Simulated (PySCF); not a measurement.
# CH₄N₂OSi: NMR shifts at several levels of theory, part 2 of 2

PySCF 2.14.0. Atoms count from 0.

## 9. Shielding tensors: wB97X-D/pcSseg-2

What the job is given:

```
{"job": {"kind": "nmr", "xc": "wB97X-D", "basis": "pcSseg-2", "pop": false}, "charge": 0, "multiplicity": 1}
N      2.776566    -0.605358    -0.080491
C      1.683412    -0.292866     0.147950
Si    -0.079372     0.226691     0.493579
N     -0.987563    -0.843476    -0.478986
O     -0.266703     1.830104     0.138118
H     -0.330795     0.149055     1.948878
H     -0.544473    -1.544369    -1.059787
H     -1.977940    -1.008771    -0.350405
H     -0.215310     2.071827    -0.792436
```

With the program's defaults for keys left out, this is: GIAO wB97X-D/pcSseg-2 NMR shielding, non-relativistic, gas phase.

The program printed:

```text
coarse grid: 8400 points
cycle   1  E = -514.6874583540  dE =  4.572e-01  |g| = 8.609e-01  |ddm| = 2.237e+00
cycle   2  E = -514.6008452305  dE =  8.661e-02  |g| = 1.128e+00  |ddm| = 9.863e-01
cycle   3  E = -514.8298095586  dE = -2.290e-01  |g| = 1.360e-01  |ddm| = 5.978e-01
cycle   4  E = -514.8327224566  dE = -2.913e-03  |g| = 7.171e-02  |ddm| = 8.327e-02
cycle   5  E = -514.8337398686  dE = -1.017e-03  |g| = 1.428e-02  |ddm| = 4.302e-02
cycle   6  E = -514.8337775918  dE = -3.772e-05  |g| = 5.032e-03  |ddm| = 1.151e-02
cycle   7  E = -514.8337827806  dE = -5.189e-06  |g| = 1.156e-03  |ddm| = 3.921e-03
final grid: 77816 points
cycle   8  E = -514.8417310766  dE = -1.028e-04  |g| = 8.743e-03  |ddm| = 3.762e-02
cycle   9  E = -514.8417248376  dE =  6.239e-06  |g| = 1.062e-02  |ddm| = 9.100e-03
cycle  10  E = -514.8417456550  dE = -2.082e-05  |g| = 1.690e-03  |ddm| = 4.835e-03
cycle  11  E = -514.8417461793  dE = -5.243e-07  |g| = 5.163e-04  |ddm| = 9.227e-04
cycle  12  E = -514.8417462426  dE = -6.330e-08  |g| = 8.936e-05  |ddm| = 4.544e-04
cycle  13  E = -514.8417462447  dE = -2.051e-09  |g| = 1.864e-05  |ddm| = 9.544e-05
cycle  14  E = -514.8417462449  dE = -2.110e-10  |g| = 5.624e-06  |ddm| = 5.159e-05
converged SCF energy = -514.8417462449

GIAO shielding tensors (ppm)
atom      isotropic    diamagn.    paramagn.     s11        s22        s33       span
  0 N      -93.634     331.350    -424.984   -299.769   -283.473    302.341    602.111
  1 C       52.076     265.608    -213.532    -68.593    -64.121    288.941    357.533
  2 Si     396.358     874.911    -478.553    332.784    418.520    437.770    104.986
  3 N      226.261     319.882     -93.621    195.263    224.269    259.250     63.987
  4 O      259.095     384.706    -125.611    216.106    269.974    291.206     75.100
  5 H       26.647      28.137      -1.490     23.578     24.638     31.725      8.147
  6 H       29.588      31.712      -2.124     23.506     26.190     39.068     15.562
  7 H       29.980      30.643      -0.663     23.912     25.433     40.596     16.684
  8 H       29.620      31.129      -1.509     23.005     24.798     41.057     18.052
```

It took 52 s on 1 thread of Arm Neoverse N1, shared host; peak memory 1 GiB.

In short: δ C1 132.3, N0 353.7, N3 33.8, Si2 -55.7, H5 4.71, H8 1.74 ppm.

## 10. Nuclear shieldings: LC-wPBE/pcSseg-2

The job, as its differences from that of step 9:

```diff
@@ -1,2 +1,2 @@
-{"job": {"kind": "nmr", "xc": "wB97X-D", "basis": "pcSseg-2", "pop": false}, "charge": 0, "multiplicity": 1}
+{"job": {"kind": "nmr", "xc": "LC-wPBE", "basis": "pcSseg-2", "pop": false}, "charge": 0, "multiplicity": 1}
 N      2.776566    -0.605358    -0.080491
```

Method: GIAO LC-wPBE/pcSseg-2 NMR shielding, non-relativistic, gas phase.

The program printed:

```text
coarse grid: 8400 points
cycle   1  E = -514.5405497726  dE =  4.441e-01  |g| = 8.424e-01  |ddm| = 2.235e+00
cycle   2  E = -514.5012828083  dE =  3.927e-02  |g| = 1.015e+00  |ddm| = 8.646e-01
cycle   3  E = -514.6799221945  dE = -1.786e-01  |g| = 1.096e-01  |ddm| = 4.931e-01
cycle   4  E = -514.6817187984  dE = -1.797e-03  |g| = 6.621e-02  |ddm| = 7.407e-02
cycle   5  E = -514.6825641901  dE = -8.454e-04  |g| = 1.241e-02  |ddm| = 4.018e-02
cycle   6  E = -514.6825961171  dE = -3.193e-05  |g| = 4.690e-03  |ddm| = 1.105e-02
cycle   7  E = -514.6826005912  dE = -4.474e-06  |g| = 1.059e-03  |ddm| = 3.616e-03
final grid: 77816 points
cycle   8  E = -514.6890984346  dE = -8.944e-05  |g| = 7.255e-03  |ddm| = 2.923e-02
cycle   9  E = -514.6890997453  dE = -1.311e-06  |g| = 6.446e-03  |ddm| = 5.744e-03
cycle  10  E = -514.6891067607  dE = -7.015e-06  |g| = 1.066e-03  |ddm| = 2.948e-03
cycle  11  E = -514.6891068399  dE = -7.915e-08  |g| = 4.759e-04  |ddm| = 6.646e-04
cycle  12  E = -514.6891069790  dE = -1.392e-07  |g| = 1.603e-04  |ddm| = 3.137e-04
cycle  13  E = -514.6891069846  dE = -5.596e-09  |g| = 2.843e-05  |ddm| = 1.096e-04
cycle  14  E = -514.6891069849  dE = -3.196e-10  |g| = 1.850e-05  |ddm| = 4.598e-05
converged SCF energy = -514.6891069849

GIAO shielding tensors (ppm)
atom      isotropic    diamagn.    paramagn.     s11        s22        s33       span
  0 N      -90.953     331.267    -422.220   -296.388   -281.133    304.661    601.048
  1 C       50.490     265.788    -215.298    -71.182    -66.994    289.647    360.829
  2 Si     394.295     874.694    -480.399    329.736    416.181    436.966    107.230
  3 N      231.610     319.592     -87.981    201.954    230.287    262.589     60.635
  4 O      267.131     384.835    -117.704    226.198    277.249    297.948     71.750
  5 H       26.643      28.180      -1.537     23.589     24.623     31.717      8.128
  6 H       29.603      31.731      -2.129     23.367     26.132     39.309     15.943
  7 H       29.974      30.693      -0.719     23.761     25.342     40.819     17.058
  8 H       29.526      31.196      -1.670     22.763     24.629     41.186     18.424
```

Run time: 61 s. Hardware: 1 thread of Arm Neoverse N1, shared host; peak memory 0.94 GiB.

In short: δ C1 137.8, N0 355.0, N3 32.5, Si2 -47.6, H5 4.67, H8 1.79 ppm.

## 11. Shielding tensors: PBE0/STO-3G

The job, as its differences from that of step 10:

```diff
@@ -1,2 +1,2 @@
-{"job": {"kind": "nmr", "xc": "LC-wPBE", "basis": "pcSseg-2", "pop": false}, "charge": 0, "multiplicity": 1}
+{"job": {"kind": "nmr", "xc": "PBE0", "basis": "STO-3G", "pop": true}, "charge": 0, "multiplicity": 1}
 N      2.776566    -0.605358    -0.080491
```

With the program's defaults for keys left out, this is: GIAO PBE0/STO-3G NMR shielding, non-relativistic, gas phase.

The program printed:

```text
coarse grid: 8400 points
cycle   1  E = -507.9132620517  dE =  6.719e-01  |g| = 7.438e-01  |ddm| = 3.993e+00
cycle   2  E = -507.6912210599  dE =  2.220e-01  |g| = 1.219e+00  |ddm| = 2.339e+00
cycle   3  E = -508.0698443215  dE = -3.786e-01  |g| = 3.008e-01  |ddm| = 1.564e+00
cycle   4  E = -508.0927774735  dE = -2.293e-02  |g| = 5.966e-02  |ddm| = 3.424e-01
cycle   5  E = -508.0936948658  dE = -9.174e-04  |g| = 1.857e-02  |ddm| = 8.954e-02
cycle   6  E = -508.0938051958  dE = -1.103e-04  |g| = 1.730e-03  |ddm| = 2.971e-02
cycle   7  E = -508.0938063463  dE = -1.151e-06  |g| = 3.186e-04  |ddm| = 3.800e-03
final grid: 77816 points
cycle   8  E = -508.0627178744  dE = -5.231e-06  |g| = 4.313e-03  |ddm| = 1.521e-02
cycle   9  E = -508.0627139005  dE =  3.974e-06  |g| = 5.779e-03  |ddm| = 1.360e-02
cycle  10  E = -508.0627228828  dE = -8.982e-06  |g| = 1.788e-03  |ddm| = 7.678e-03
cycle  11  E = -508.0627236992  dE = -8.164e-07  |g| = 9.062e-05  |ddm| = 1.735e-03
cycle  12  E = -508.0627237016  dE = -2.394e-09  |g| = 2.814e-05  |ddm| = 1.578e-04
cycle  13  E = -508.0627237018  dE = -2.653e-10  |g| = 5.171e-06  |ddm| = 5.395e-05
converged SCF energy = -508.0627237018

GIAO shielding tensors (ppm)
atom      isotropic    diamagn.    paramagn.     s11        s22        s33       span
  0 N       35.253     321.637    -286.384   -108.193   -103.160    317.114    425.307
  1 C      133.629     267.172    -133.543     55.260     56.996    288.631    233.371
  2 Si     555.364     866.024    -310.660    493.265    555.553    617.273    124.007
  3 N      330.492     313.680      16.812    295.871    306.196    389.410     93.539
  4 O      393.121     376.100      17.021    299.573    416.808    462.980    163.407
  5 H       29.301      30.290      -0.989     25.592     26.080     36.231     10.638
  6 H       33.324      31.051       2.273     23.770     30.706     45.497     21.726
  7 H       33.700      30.461       3.240     24.208     29.439     47.453     23.245
  8 H       34.488      29.817       4.670     27.553     30.949     44.962     17.409
```

Run time: 4.1 s. Hardware: 1 thread of Arm Neoverse N1, shared host; peak memory 0.38 GiB.

Key values: δ C1 101.1, N0 259.5, N3 -35.8, Si2 -37.8, H5 3.30, H6 -0.91 ppm (means over like atoms).

## 12. Shielding tensors: PBE0/6-31G

The job, as its differences from that of step 11:

```diff
@@ -1,2 +1,2 @@
-{"job": {"kind": "nmr", "xc": "PBE0", "basis": "STO-3G", "pop": true}, "charge": 0, "multiplicity": 1}
+{"job": {"kind": "nmr", "xc": "PBE0", "basis": "6-31G", "pop": true}, "charge": 0, "multiplicity": 1}
 N      2.776566    -0.605358    -0.080491
```

With the program's defaults for keys left out, this is: GIAO PBE0/6-31G NMR shielding, non-relativistic, gas phase.

The program printed:

```text
coarse grid: 8400 points
cycle   1  E = -514.1865093971  dE =  6.496e-01  |g| = 7.979e-01  |ddm| = 2.995e+00
cycle   2  E = -513.9280842179  dE =  2.584e-01  |g| = 1.377e+00  |ddm| = 1.812e+00
cycle   3  E = -514.3096968805  dE = -3.816e-01  |g| = 2.385e-01  |ddm| = 1.238e+00
cycle   4  E = -514.3205203702  dE = -1.082e-02  |g| = 9.021e-02  |ddm| = 2.033e-01
cycle   5  E = -514.3221961568  dE = -1.676e-03  |g| = 2.603e-02  |ddm| = 7.902e-02
cycle   6  E = -514.3223394951  dE = -1.433e-04  |g| = 5.635e-03  |ddm| = 2.382e-02
cycle   7  E = -514.3223473722  dE = -7.877e-06  |g| = 8.272e-04  |ddm| = 6.125e-03
final grid: 77816 points
cycle   8  E = -514.2705417554  dE = -6.994e-06  |g| = 7.737e-03  |ddm| = 1.384e-02
cycle   9  E = -514.2705232692  dE =  1.849e-05  |g| = 1.226e-02  |ddm| = 1.614e-02
cycle  10  E = -514.2705544580  dE = -3.119e-05  |g| = 1.220e-03  |ddm| = 9.963e-03
cycle  11  E = -514.2705547400  dE = -2.820e-07  |g| = 5.257e-04  |ddm| = 1.099e-03
cycle  12  E = -514.2705547994  dE = -5.944e-08  |g| = 9.376e-05  |ddm| = 3.975e-04
cycle  13  E = -514.2705548010  dE = -1.602e-09  |g| = 4.454e-05  |ddm| = 1.147e-04
cycle  14  E = -514.2705548015  dE = -4.328e-10  |g| = 5.005e-06  |ddm| = 3.869e-05
converged SCF energy = -514.2705548015

GIAO shielding tensors (ppm)
atom      isotropic    diamagn.    paramagn.     s11        s22        s33       span
  0 N      -57.461     330.412    -387.873   -247.550   -231.169    306.335    553.885
  1 C       77.515     269.706    -192.191    -30.846    -26.781    290.172    321.018
  2 Si     474.421     877.967    -403.545    416.189    491.945    515.131     98.942
  3 N      243.691     326.581     -82.890    217.389    245.251    268.432     51.042
  4 O      281.148     395.018    -113.870    246.244    284.888    312.313     66.069
  5 H       27.364      28.271      -0.907     23.565     24.480     34.045     10.480
  6 H       31.671      31.033       0.637     24.288     28.074     42.650     18.362
  7 H       31.996      30.265       1.731     24.517     27.128     44.343     19.826
  8 H       31.460      29.440       2.020     24.548     26.490     43.343     18.795
```

Run time: 8.1 s. Hardware: 1 thread of Arm Neoverse N1, shared host; peak memory 0.38 GiB.

In short: δ C1 122.0, N0 318.2, N3 17.0, Si2 -29.7, H5 5.25, H8 1.15 ppm.

## 13. Side by side: NMR shifts

Shifts (ppm) of some atoms, chosen among heavy atoms and hydrogens apart, means over like atoms, with basis size and wall time:

```csv
run,C1,H8,H6,N0,N3,Si2,O4,functions,time
PBE0/pcSseg-2,131.4,1.72,1.59,354.4,36.7,-56.0,72.2,243,41 s
mPW1PW91/pcSseg-2,131.3,1.72,1.57,354.3,35.8,-56.8,70.8,243,40 s
WP04/pcSseg-2,127.0,1.79,1.51,339.9,26.8,-69.9,56.8,243,41 s
B97-2/pcSseg-2,128.3,1.68,1.55,344.8,34.1,-58.2,68.1,243,40 s
BHandHLYP/pcSseg-2,133.5,1.87,1.61,358.1,31.8,-59.8,64.2,243,40 s
CAM-B3LYP/pcSseg-2,133.0,1.79,1.59,355.0,37.1,-58.6,72.9,243,55 s
wB97X-D/pcSseg-2,132.3,1.74,1.57,353.7,33.8,-55.7,67.7,243,52 s
LC-wPBE/pcSseg-2,137.8,1.79,1.53,355.0,32.5,-47.6,65.5,243,61 s
PBE0/STO-3G,101.1,-1.88,-0.91,259.5,-35.8,-37.8,-51.4,33,4.1 s
PBE0/6-31G,122.0,1.15,0.78,318.2,17.0,-29.7,37.3,57,8.1 s
```

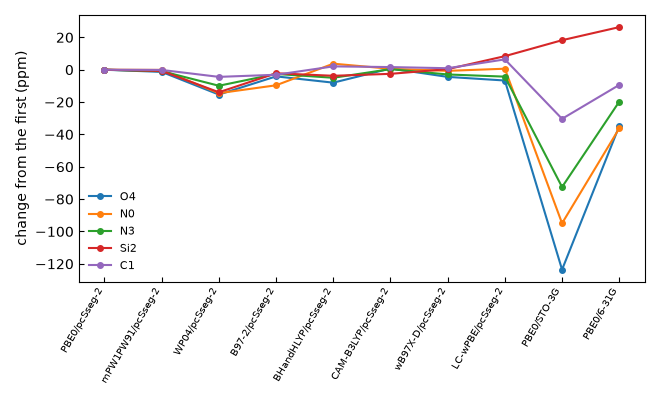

How five of the tabulated atoms move from run to run.

## 14. Results

The summary covers parts 1 to 2.

| quantity | value |
| --- | --- |
| point group | C1 |
| rotational constants (main isotopes) | 6.12, 2.98, 2.23 GHz |
| 13C shifts against TMS (PBE0/pcSseg-2) | 131.4 ppm |
| 1H shifts against TMS (PBE0/pcSseg-2, means over atoms taken as alike) | 4.80, 1.72, 1.59 ppm |
| 15N shifts against NH3 (PBE0/pcSseg-2) | 354.4, 36.7 ppm |
| 29Si shifts against TMS (PBE0/pcSseg-2) | -56.0 ppm |
| 17O shifts against H2O (PBE0/pcSseg-2) | 72.2 ppm |
| range of the shift of O4 | -51.4 to 72.9 ppm |
| property runs in this session | 10, of which 0 failed and 1 gave unsound results |

In words: Single values in the summary come from the first run of each kind that ended normally (PBE0/pcSseg-2), which need not be the best level. The optimisation took 12 steps and gained 0.152 eV; among the close pairs (by a distance rule), Si2–O4 changed most, from 1.612 to 1.653 Å. No frequency check was run at this level, so the end point may be a saddle. At PBE0/pcSseg-2: The widest tensor belongs to N0: span 598 ppm, with a paramagnetic part of -425 ppm. In ppm, O4 moves most: its shift spreads over 124.3 ppm, from -51.4 (PBE0/STO-3G) to 72.9 (CAM-B3LYP/pcSseg-2). A minimal basis is unusable for shieldings, so that end is no result.
